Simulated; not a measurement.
## Electronic structure of C₆H₄ (triplet) in real space

| atom | x (Å) | y (Å) | z (Å) |
| --- | --- | --- | --- |
| C | 0.9498 | -0.5023 | 0.2016 |
| C | -0.2716 | -1.2360 | -0.1123 |
| C | 0.6392 | 0.8274 | 0.3194 |
| C | -1.3293 | -0.3001 | -0.1175 |
| C | 1.9576 | 0.4734 | -0.1823 |
| C | -0.7916 | 0.9900 | 0.0849 |
| H | -2.3886 | -0.5379 | -0.2266 |
| H | 2.9549 | 0.6701 | 0.2277 |
| H | -0.3655 | -2.3101 | -0.2850 |
| H | -1.3549 | 1.9255 | 0.0902 |

Geometry: B3LYP-D4/def2-SVP.

Level of theory: UKS PBE0-D4/def2-TZVP.

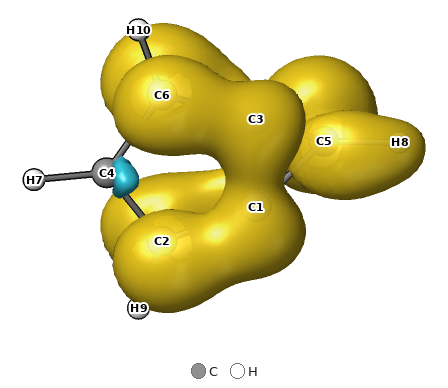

Figure 1. Isosurfaces of the spin density at +0.03 (yellow) and −0.03 e/Å³ (cyan), seen at a tilt.

> Which atoms carry the spin?

The unpaired spin (2 electrons) lies mostly on C5 (about 0.6), C2 (about 0.4), C6 (about 0.4), C1 (about 0.2) and C3 (about 0.2), in electrons by Hirshfeld's partition.

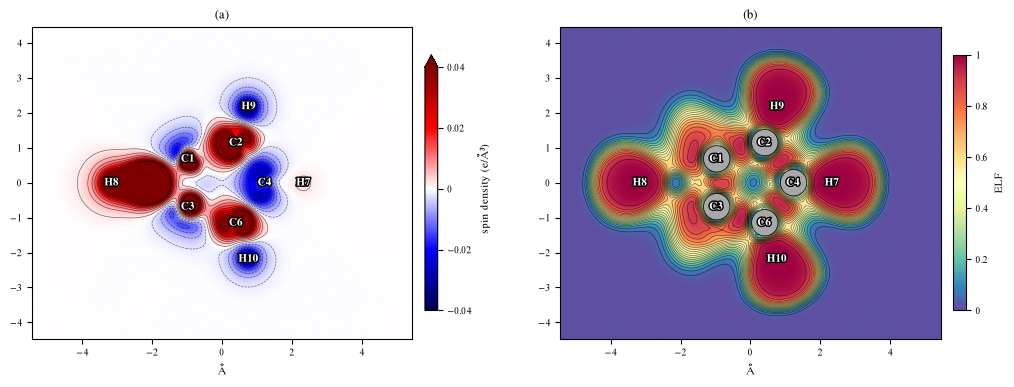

Figure 2. (a) spin density (α minus β); (b) electron localisation function on the plane of atoms C6, C4 and H7. Grey discs cover the atomic cores in the ELF map.

> What do the fields say about this system?

The section cuts through C and H sites. C–C (1.37 Å): the ELF peaks at about 0.90 between the atoms (a covalent bond). C–H (1.09 Å): the ELF climbs to about 1 towards the hydrogen, as it does in any bond to H; an ordinary covalent bond to hydrogen. C–C (1.41 Å): the ELF peaks at about 0.95 between the atoms; a covalent bond. C–C (1.46 Å): the ELF peaks at about 0.95 between the atoms, as expected for a covalent bond.

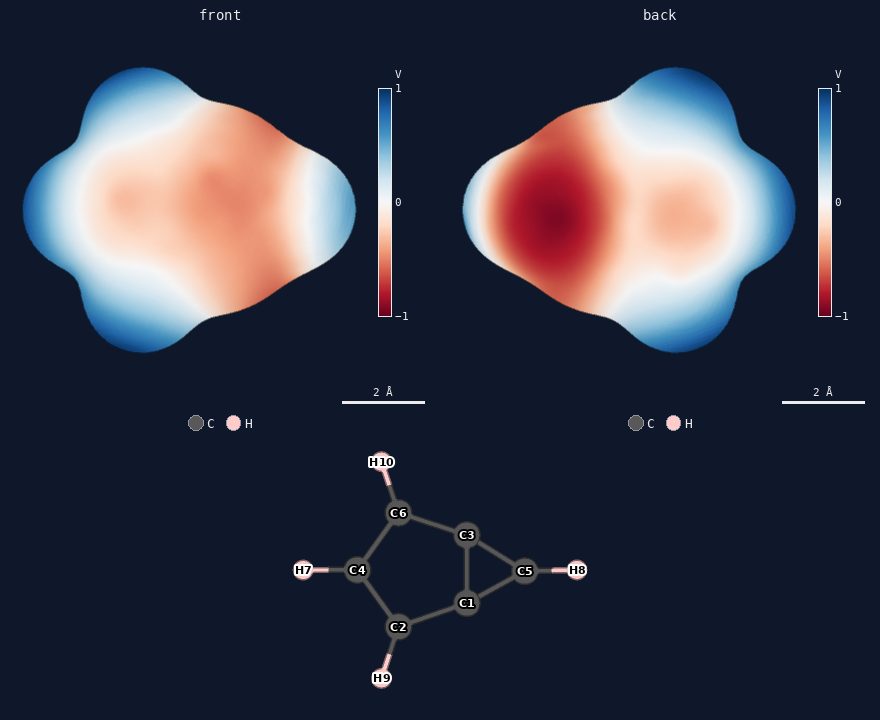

Figure 3. The electrostatic potential painted on the density surface at 0.001 e/bohr³, seen from the front and from behind; red is negative and blue positive. The bare structure is drawn below in the same view.

> Describe the electrostatic potential map.

The most negative region (about −0.9 V, or −21 kcal/mol for a unit charge) lies over C5, the most positive (about +1.0 V, or +23 kcal/mol for a unit charge) over H7, H9 and H10.

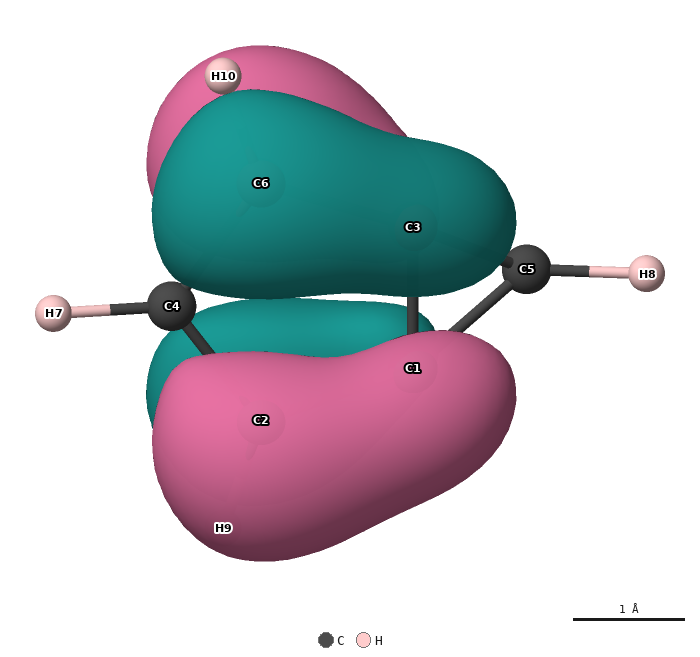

Figure 4. The HOMO−1 (α) at ±0.1 Å⁻³ᐟ² (teal and pink are the two phases), seen at a tilt.

> Describe this orbital and give its energy.

Its weight (Hirshfeld) is mainly on C2 (about 30 %), C6 (about 30 %), C3 (about 10 %) and C1 (about 10 %). Its energy is −7.35 eV.

Timing: the PBE0-D4/def2-TZVP single point behind this (10 atoms in its input) needed 7.5 s of wall time on 4 threads of Arm Neoverse N1. Command: `dft run in.yaml --threads 4 --pin off --events-out ev --progress --plain --max-ram 8704MiB`. The host was shared, and the program was a development build.
